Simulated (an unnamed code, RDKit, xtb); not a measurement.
# Which structure has the formula CH3ClFSi2?, part 2 of 2

Task: start from the formula CH3ClFSi2 (odd number of electrons), draw up candidate structures, narrow them down in stages, and characterise the one that lies lowest at 298.15 K.

xtb, the unnamed code and PySCF; isolated molecules. Earlier steps stand in the parts before.

## 10. The final energy

Single points at CCSD(T)/def2-SVP + MP2/def2-TZVPP - MP2/def2-SVP on the refined geometries decide the order.

c467a, CCSD(T)/def2-SVP:

Input file input.yaml:

```yaml
basis:
  gaussian: {orbitals: def2-SVP}
crystal:
  periodic: [false, false, false]
  atoms:
    - {symbol: C, position_ang: [0.100851, 0.477245, 0.068282]}
    - {symbol: Cl, position_ang: [2.449798, -2.497354, 0.574002]}
    - {symbol: F, position_ang: [-1.496751, -1.013136, -1.733078]}
    - {symbol: Si, position_ang: [-0.168100, -1.162294, -0.811923]}
    - {symbol: Si, position_ang: [0.955737, -3.212825, -0.827044]}
    - {symbol: H, position_ang: [-0.767860, 0.720880, 0.691734]}
    - {symbol: H, position_ang: [0.990961, 0.425221, 0.701697]}
    - {symbol: H, position_ang: [0.228587, 1.284772, -0.662633]}
magnetization: {spin_polarized: true, initial_magnetization: 1}
scf: {omitted_lower_state_checks: [cluster_reference]}
correlation: {method: ccsd_t, frozen_orbitals: {Si: 5, H: 0, Cl: 5, F: 1, C: 1}}
```

Launch:

```console
$ dft run input.yaml --threads 2 --pin off --max-ram 4350MiB --events-out events.jsonl --progress --plain --runs-dir runs
```

What it wrote, cut to the lines that bear on the results:

```text
Warning: RAYON_NUM_THREADS=2 ignored (pool sized by the plan → 2); use --threads N
Functional definition: HF
  name "HF"
[...]
925 factors; integrals over basis functions are off by at most 1.0e-3 eV
[...]
mean field -32001.06083900 eV, -1176.0172947350 hartree, gradient 2.7e-6 eV, S^2 0.768562; 2 other end points of the search recorded, 0 dependent functions left out
17 core orbitals not correlated: weight in the atoms' cores, before any rotation towards them, 1.000 or more for the frozen orbitals, at most 0.000 for the correlated occupied ones
reference -32001.06083900 eV, -1176.0172947350 hartree; 15, 14 occupied and 65, 66 virtual orbitals, 925 factors
second order -16.76266781 eV of doubles, -0.00000000 eV of singles
cycle   1  -17.58519617 eV  change   -8.2e-1 eV  update   1.1e-1
[...]
cycle  11  -18.16398356 eV  change    5.2e-7 eV  update   3.4e-5
perturbative correction -0.50288224 eV, -0.0184805813 hartree
Total energy: -32019.72770479 eV, -1176.7032894001 hartree
Checks for a lower state left out: cluster_reference
```

Run time: 28 s. Hardware: 2 threads of Intel Xeon Platinum 8259CL at 2.50GHz (Skylake/Cascade Lake), shared host; peak memory 0.68 GiB.

## 11. c467a at MP2/def2-TZVPP

Edit input.yaml of step 10 so:

```diff
@@ -1,3 +1,4 @@
 basis:
-  gaussian: {orbitals: def2-SVP}
+  gaussian:
+    orbitals: def2-TZVPP
 crystal:
@@ -13,4 +14,8 @@
     - {symbol: H, position_ang: [0.228587, 1.284772, -0.662633]}
-magnetization: {spin_polarized: true, initial_magnetization: 1}
-scf: {omitted_lower_state_checks: [cluster_reference]}
-correlation: {method: ccsd_t, frozen_orbitals: {Si: 5, H: 0, Cl: 5, F: 1, C: 1}}
+total_charge: 0
+magnetization:
+  spin_polarized: true
+  initial_magnetization: 1
+correlation:
+  method: mp2
+  frozen_orbitals: {Si: 5, H: 0, Cl: 5, F: 1, C: 1}
```

Launch:

```console
$ dft run input.yaml --threads 2 --pin off --max-ram 4350MiB --events-out events.jsonl --progress --plain --runs-dir runs
```

What it wrote, cut to the lines that bear on the results:

```text
Warning: RAYON_NUM_THREADS=2 ignored (pool sized by the plan → 2); use --threads N
[... 2 set-up lines as earlier in the session ...]
[...]
1371 factors; integrals over basis functions are off by at most 8.9e-4 eV
[...]
mean field -32015.87483635 eV, -1176.5616990966 hartree, gradient 2.0e-6 eV, S^2 0.774435; 2 other end points of the search recorded, 0 dependent functions left out
17 core orbitals not correlated: weight in the atoms' cores, before any rotation towards them, 1.000 or more for the frozen orbitals, at most 0.000 for the correlated occupied ones
reference -32015.87483635 eV, -1176.5616990966 hartree; 15, 14 occupied and 198, 199 virtual orbitals, 1371 factors
second order -22.07254184 eV of doubles, -0.00000000 eV of singles
Total energy: -32037.94737819 eV, -1177.3728500478 hartree
```

Run time: 23 s. Hardware: 2 threads of Intel Xeon Platinum 8259CL at 2.50GHz (Skylake/Cascade Lake), shared host; peak memory 0.66 GiB.

## 12. c864b at CCSD(T)/def2-SVP

Input file input.yaml:

```yaml
crystal:
  periodic: [false, false, false]
  atoms:
    - {symbol: C, position_ang: [-0.287535, 0.655498, -0.248042]}
    - {symbol: Cl, position_ang: [1.778377, -4.138406, -0.374939]}
    - {symbol: F, position_ang: [-1.165289, -1.990672, 0.226828]}
    - {symbol: Si, position_ang: [0.163793, -1.171280, -0.206800]}
    - {symbol: Si, position_ang: [2.268898, -2.074944, -0.693350]}
    - {symbol: H, position_ang: [-0.637468, 0.987735, 0.736839]}
    - {symbol: H, position_ang: [-1.095437, 0.836389, -0.967355]}
    - {symbol: H, position_ang: [0.577960, 1.262306, -0.534623]}
basis:
  gaussian:
    orbitals: def2-SVP
correlation:
  method: ccsd_t
  frozen_orbitals: {Si: 5, H: 0, Cl: 5, F: 1, C: 1}
magnetization:
  spin_polarized: true
  initial_magnetization: 1
scf:
  omitted_lower_state_checks: [cluster_reference]
```

Launch:

```console
$ dft run input.yaml --threads 2 --pin off --max-ram 4350MiB --events-out events.jsonl --progress --plain --runs-dir runs
```

What it wrote, cut to the lines that bear on the results:

```text
Warning: RAYON_NUM_THREADS=2 ignored (pool sized by the plan → 2); use --threads N
[... 2 set-up lines as earlier in the session ...]
[...]
923 factors; integrals over basis functions are off by at most 1.1e-3 eV
[...]
mean field -32000.98326253 eV, -1176.0144438525 hartree, gradient 2.6e-6 eV, S^2 0.771774; 2 other end points of the search recorded, 0 dependent functions left out
17 core orbitals not correlated: weight in the atoms' cores, before any rotation towards them, 1.000 or more for the frozen orbitals, at most 0.000 for the correlated occupied ones
reference -32000.98326253 eV, -1176.0144438525 hartree; 15, 14 occupied and 65, 66 virtual orbitals, 923 factors
second order -16.76926481 eV of doubles, -0.00000000 eV of singles
cycle   1  -17.58804456 eV  change   -8.2e-1 eV  update   1.1e-1
[...]
cycle  12  -18.17128246 eV  change   -8.7e-6 eV  update   1.7e-5
perturbative correction -0.50419069 eV, -0.0185286661 hartree
Total energy: -32019.65873568 eV, -1176.7007548318 hartree
Checks for a lower state left out: cluster_reference
```

Wall time 28 s (2 threads of Intel Xeon Platinum 8259CL at 2.50GHz (Skylake/Cascade Lake), shared host); peak memory 0.68 GiB.

## 13. Free energies and the winner

Energies in kcal/mol from c467a; G adds the thermal terms to the CCSD(T)/def2-SVP + MP2/def2-TZVPP - MP2/def2-SVP energy. The columns left of the relaxed level are at the tight-binding geometries.

```
label                    SMILES     spin  GFN2-xTB  HF/STO-3G  r2SCAN-D4/def2-SVP  B3LYP/6-31G*  HF/def2-SVP  MP2/def2-SVP  CCSD(T)/def2-SVP + MP2/def2-TZVPP - MP2/def2-SVP    G  share at equilibrium     T1
c467a  [CH3][Si]([F])[Si][Cl] ‡  doublet       0.0        0.0                 0.0           0.0          0.0           0.0                                               0.0  0.0                86.0 %  0.016
c864b  [CH3][Si]([F])[Si][Cl] ‡  doublet       5.0       -0.2                -0.5           1.3          1.8           1.6                                               1.5  1.2                11.0 %  0.016
c865b  [CH3][Si]([Cl])[Si][F] ‡  doublet       0.7       -6.4                 0.5           2.7          1.9           2.1                                               3.2  2.3                 1.7 %  0.016
c124a  [CH3][Si]([Cl])[Si][F] ‡  doublet       5.0       -5.2                 0.6           3.3          3.0           2.9                                               3.5  2.5                 1.3 %  0.017
```

‡ marks the bonded skeleton alone, with all bonds drawn single: no Lewis structure was assigned that passes a check against the bond lengths.

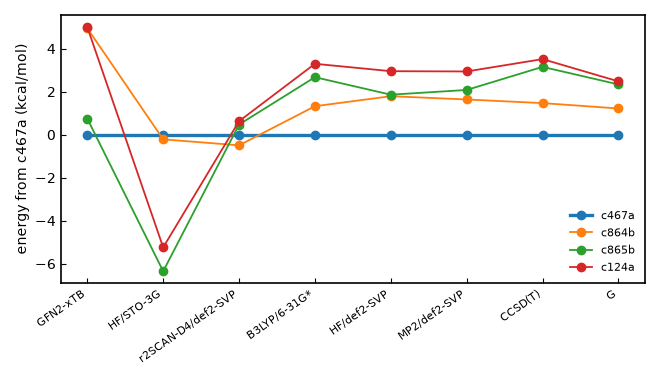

The finalists at each level, measured from c467a.

Lowest found: c467a, `[CH3][Si]([F])[Si][Cl]` ‡, a doublet of point group Cs. Bond lengths: C1–Si4 1.880 Å, F3–Si4 1.624 Å, Cl2–Si5 2.170 Å, Si4–Si5 2.338 Å, C1–H6 1.097 Å, C1–H7 1.094 Å, C1–H8 1.097 Å. Angles: C1–Si4–F3 107.6°, C1–Si4–Si5 134.3°, F3–Si4–Si5 118.0°, Cl2–Si5–Si4 92.2°, Si4–C1–H6 110.3°, Si4–C1–H7 110.2°, Si4–C1–H8 110.3°, H6–C1–H7 109.0°, H6–C1–H8 107.9°, H7–C1–H8 109.0°.

```xyz
8

C     0.1009    0.4772    0.0683
Cl    2.4498   -2.4974    0.5740
F    -1.4968   -1.0131   -1.7331
Si   -0.1681   -1.1623   -0.8119
Si    0.9557   -3.2128   -0.8270
H    -0.7679    0.7209    0.6917
H     0.9910    0.4252    0.7017
H     0.2286    1.2848   -0.6626
```

‡ marks the bonded skeleton alone, with all bonds drawn single: no Lewis structure was assigned that passes a check against the bond lengths.

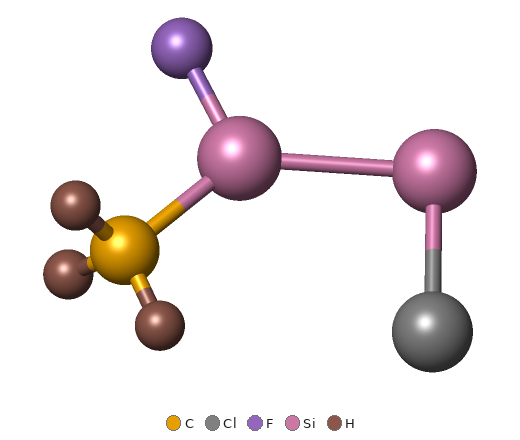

The lowest structure found, seen from a chosen angle (carbon amber, chlorine grey, fluorine purple, silicon pink, hydrogen brown).

## 14. Density, orbitals and dipole (PBE0/def2-TZVPD)

Input file input.yaml:

```yaml
crystal:
  periodic: [false, false, false]
  atoms:
    - {symbol: C, position_ang: [0.100851, 0.477245, 0.068282]}
    - {symbol: Cl, position_ang: [2.449798, -2.497354, 0.574002]}
    - {symbol: F, position_ang: [-1.496751, -1.013136, -1.733078]}
    - {symbol: Si, position_ang: [-0.168100, -1.162294, -0.811923]}
    - {symbol: Si, position_ang: [0.955737, -3.212825, -0.827044]}
    - {symbol: H, position_ang: [-0.767860, 0.720880, 0.691734]}
    - {symbol: H, position_ang: [0.990961, 0.425221, 0.701697]}
    - {symbol: H, position_ang: [0.228587, 1.284772, -0.662633]}
basis:
  gaussian: {orbitals: def2-TZVPD}
magnetization: {spin_polarized: true, initial_magnetization: 1}
hamiltonian: {xc: {name: PBE0}}
output: {forces: true, orbitals: {seedname: orbitals}}
```

Launch:

```console
$ dft run input.yaml --threads 2 --pin off --max-ram 4350MiB --events-out events.jsonl --progress --plain --runs-dir runs
```

What it wrote, cut to the lines that bear on the results:

```text
Warning: RAYON_NUM_THREADS=2 ignored (pool sized by the plan → 2); use --threads N
Functional definition: PBE0
  name "PBE0"
[...]
1424 factors; their error is unknown
[...]
mean field -32069.89668382 eV, -1178.5469653736 hartree, gradient 3.3e-5 eV, S^2 0.758165; 2 other end points of the search recorded, 0 dependent functions left out
[...]
reference -32069.89673158 eV, -1178.5469671288 hartree; 32, 31 occupied and 204, 205 virtual orbitals, 1424 factors
[...]
Atom 3 at    -0.168100    -1.162294    -0.811923 Å, force    -0.186034     0.113705    -0.088987 eV/Å
Atom 4 at     0.955737    -3.212825    -0.827044 Å, force     0.189811     0.351550     0.285067 eV/Å
Atom 5 at    -0.767860     0.720880     0.691734 Å, force     0.063058    -0.048030    -0.071139 eV/Å
Atom 6 at     0.990961     0.425221     0.701697 Å, force    -0.076505    -0.042790    -0.073987 eV/Å
Atom 7 at     0.228587     1.284772    -0.662633 Å, force    -0.020388    -0.095357     0.042422 eV/Å
Dipole moment:    -0.189134     0.453747     0.048001 e Å
```

It took 35 s on 2 threads of Intel Xeon Platinum 8259CL at 2.50GHz (Skylake/Cascade Lake), shared host; peak memory 0.92 GiB.

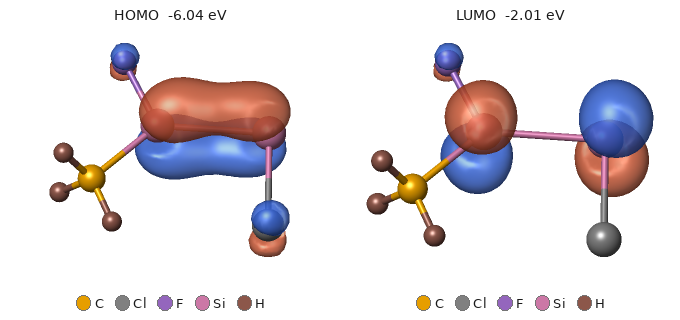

Frontier orbitals of this run (spin up), surfaces at ±0.2 Å^-3/2.

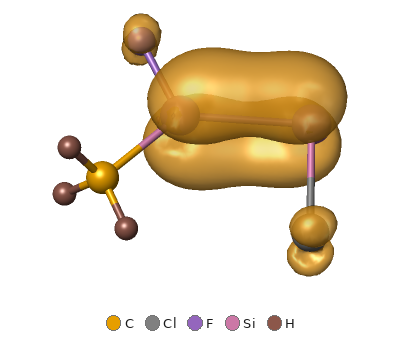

Spin density, surfaces at ±0.03 e/Å³.

## 15. Frequencies after a tight-binding relaxation (GFN2-xTB)

Input file start.xyz:

```xyz
8
c467a
C      0.100851     0.477245     0.068282
Cl     2.449798    -2.497354     0.574002
F     -1.496751    -1.013136    -1.733078
Si    -0.168100    -1.162294    -0.811923
Si     0.955737    -3.212825    -0.827044
H     -0.767860     0.720880     0.691734
H      0.990961     0.425221     0.701697
H      0.228587     1.284772    -0.662633
```

Launch:

```console
$ xtb start.xyz --gfn 2 --ohess tight --uhf 1
```

What it wrote, cut to the lines that bear on the results:

```text
[...]
         ::                     SUMMARY                     ::
         :::::::::::::::::::::::::::::::::::::::::::::::::::::
         :: total energy             -16.444371762642 Eh    ::
         :: gradient norm              0.000468921856 Eh/a0 ::
         :: HOMO-LUMO gap              1.538653462935 eV    ::
         ::.................................................::
         :: SCC energy               -16.530059728955 Eh    ::
         :: -> isotropic ES            0.036841757898 Eh    ::
         :: -> anisotropic ES         -0.010146749248 Eh    ::
         :: -> anisotropic XC         -0.012095503184 Eh    ::
         :: -> dispersion             -0.005687184709 Eh    ::
         :: repulsion energy           0.085687966313 Eh    ::
         :: add. restraining           0.000000000000 Eh    ::
         :: total charge              -0.000000000000 e     ::
         :::::::::::::::::::::::::::::::::::::::::::::::::::::
[...]
          | TOTAL ENERGY              -16.444371762685 Eh   |
          | TOTAL ENTHALPY            -16.394599607380 Eh   |
          | TOTAL FREE ENERGY         -16.437080410169 Eh   |
          | GRADIENT NORM               0.000468931892 Eh/α |
[...]
```

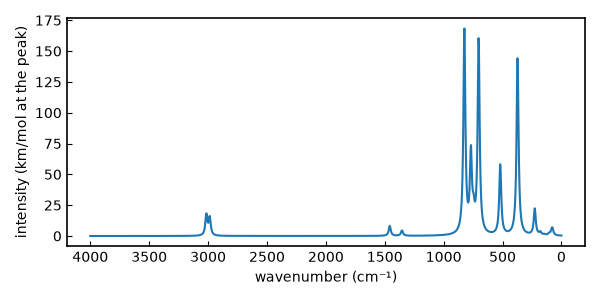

Harmonic infrared spectrum, unscaled, lines broadened by 10 cm⁻¹.

## 16. The cation at the same geometry (PBE0/def2-TZVPD)

Input file input.yaml:

```yaml
crystal:
  periodic: [false, false, false]
  atoms:
    - symbol: C
      position_ang: [0.100851, 0.477245, 0.068282]
    - symbol: Cl
      position_ang: [2.449798, -2.497354, 0.574002]
    - symbol: F
      position_ang: [-1.496751, -1.013136, -1.733078]
    - symbol: Si
      position_ang: [-0.168100, -1.162294, -0.811923]
    - symbol: Si
      position_ang: [0.955737, -3.212825, -0.827044]
    - symbol: H
      position_ang: [-0.767860, 0.720880, 0.691734]
    - symbol: H
      position_ang: [0.990961, 0.425221, 0.701697]
    - symbol: H
      position_ang: [0.228587, 1.284772, -0.662633]
basis:
  gaussian:
    orbitals: def2-TZVPD
total_charge: 1
hamiltonian:
  xc: pbe0
```

Launch:

```console
$ dft run input.yaml --threads 2 --pin off --max-ram 4350MiB --events-out events.jsonl --progress --plain --runs-dir runs
```

What it wrote, cut to the lines that bear on the results:

```text
Warning: RAYON_NUM_THREADS=2 ignored (pool sized by the plan → 2); use --threads N
[... 2 set-up lines as earlier in the session ...]
[...]
1424 factors; their error is unknown
[...]
mean field -32062.00899291 eV, -1178.2570980791 hartree, gradient 3.9e-5 eV, S^2 0.000000; 0 other end points of the search recorded, 0 dependent functions left out
reference -32062.00903813 eV, -1178.2570997410 hartree; 31, 31 occupied and 205, 205 virtual orbitals, 1424 factors
Total energy: -32062.00903813 eV, -1178.2570997410 hartree
```

Wall time 8.7 s (2 threads of Intel Xeon Platinum 8259CL at 2.50GHz (Skylake/Cascade Lake), shared host); peak memory 0.59 GiB.

Difference from the parent: 7.89 eV. Only this spin of the product was run; a higher spin can lie lower.

## 17. The anion at the same geometry (PBE0/def2-TZVPD)

Input file input.yaml:

```yaml
basis:
  gaussian:
    orbitals: def2-TZVPD
crystal:
  periodic: [false, false, false]
  atoms:
    - {symbol: C, position_ang: [0.100851, 0.477245, 0.068282]}
    - {symbol: Cl, position_ang: [2.449798, -2.497354, 0.574002]}
    - {symbol: F, position_ang: [-1.496751, -1.013136, -1.733078]}
    - {symbol: Si, position_ang: [-0.168100, -1.162294, -0.811923]}
    - {symbol: Si, position_ang: [0.955737, -3.212825, -0.827044]}
    - {symbol: H, position_ang: [-0.767860, 0.720880, 0.691734]}
    - {symbol: H, position_ang: [0.990961, 0.425221, 0.701697]}
    - {symbol: H, position_ang: [0.228587, 1.284772, -0.662633]}
total_charge: -1
hamiltonian:
  xc: pbe0
scf:
  lower_state_search: "off"
```

Launch:

```console
$ dft run input.yaml --threads 2 --pin off --max-ram 4350MiB --events-out events.jsonl --progress --plain --runs-dir runs
```

What it wrote, cut to the lines that bear on the results:

```text
Warning: RAYON_NUM_THREADS=2 ignored (pool sized by the plan → 2); use --threads N
[... 2 set-up lines as earlier in the session ...]
[...]
1424 factors; their error is unknown
[...]
mean field -32071.56881705 eV, -1178.6084151364 hartree, gradient 1.1e-6 eV, S^2 0.000000; 0 other end points of the search recorded, 0 dependent functions left out
reference -32071.56886203 eV, -1178.6084167893 hartree; 32, 32 occupied and 204, 204 virtual orbitals, 1424 factors
Total energy: -32071.56886203 eV, -1178.6084167893 hartree
Checks for a lower state left out: stability, starts, cluster_reference, orbital_swaps, neighbouring_geometries, increment
```

Run time: 6.3 s. Hardware: 2 threads of Intel Xeon Platinum 8259CL at 2.50GHz (Skylake/Cascade Lake), shared host; peak memory 0.59 GiB.

Parent less the species with the added electron: 1.67 eV.

## 18. The quartet at the same geometry (PBE0/def2-TZVPD)

Edit input.yaml of step 17 so:

```diff
@@ -1,4 +1 @@
-basis:
-  gaussian:
-    orbitals: def2-TZVPD
 crystal:
@@ -14,6 +11,5 @@
     - {symbol: H, position_ang: [0.228587, 1.284772, -0.662633]}
-total_charge: -1
-hamiltonian:
-  xc: pbe0
-scf:
-  lower_state_search: "off"
+basis:
+  gaussian: {orbitals: def2-TZVPD}
+hamiltonian: {xc: pbe0}
+magnetization: {spin_polarized: true, initial_magnetization: 3}
```

Launch:

```console
$ dft run input.yaml --threads 2 --pin off --max-ram 4350MiB --events-out events.jsonl --progress --plain --runs-dir runs
```

What it wrote, cut to the lines that bear on the results:

```text
Warning: RAYON_NUM_THREADS=2 ignored (pool sized by the plan → 2); use --threads N
[... 2 set-up lines as earlier in the session ...]
[...]
1424 factors; their error is unknown
[...]
mean field -32067.20838199 eV, -1178.4481721035 hartree, gradient 2.2e-5 eV, S^2 3.762806; 2 other end points of the search recorded, 0 dependent functions left out
reference -32067.20842993 eV, -1178.4481738652 hartree; 33, 30 occupied and 203, 206 virtual orbitals, 1424 factors
Total energy: -32067.20842993 eV, -1178.4481738652 hartree
```

It took 22 s on 2 threads of Intel Xeon Platinum 8259CL at 2.50GHz (Skylake/Cascade Lake), shared host; peak memory 0.92 GiB.

It lies 2.69 eV above the doublet.

## 19. Results

This closing draws on all 2 parts.

| quantity | value |
| --- | --- |
| lowest structure found | [CH3][Si]([F])[Si][Cl] ‡, doublet, Cs |
| next finalist | [CH3][Si]([F])[Si][Cl] ‡, doublet, 1.2 kcal/mol higher in G |
| share at equilibrium, among the finalists | 86.0 % |
| funnel | 218 starts, 121 minima at GFN2-xTB, 17 screening runs, 2 rescued, 6 relaxed, 4 ranked |
| harmonic wavenumbers, lowest and highest (B3LYP/6-31G*) | 66 and 3153 cm⁻¹ |
| rotational constants, same geometry | 0.1367, 0.0456, 0.03441 cm⁻¹ |
| dipole moment (PBE0/def2-TZVPD) | 2.37 D |
| HOMO energy (highest over α and β) (PBE0/def2-TZVPD) | -6.04 eV |
| LUMO energy (lowest over α and β) (PBE0/def2-TZVPD) | -3.31 eV |
| vertical ionisation energy (to the singlet cation) | 7.89 eV |
| vertical electron affinity | 1.67 eV |
| vertical quartet less doublet | +2.69 eV |

**Reading.** The search ends on `[CH3][Si]([F])[Si][Cl]` ‡. The next finalist is drawn with the same bonds. At 1.2 kcal/mol the two aren't resolved. GFN2-xTB, r2SCAN-D4/def2-SVP, B3LYP/6-31G*, HF/def2-SVP and MP2/def2-SVP already put its bonding pattern lowest among the structures in one piece; HF/STO-3G favours the doublet C/[Si](Cl)=[Si]\F. 2 minima inside the window were never screened. Lowest found is not proven lowest: the search is finite, and each finalist counts with one conformer. Patterns outside the rules of the enumeration were met only by chance.

‡ marks the bonded skeleton alone, with all bonds drawn single: no Lewis structure was assigned that passes a check against the bond lengths.
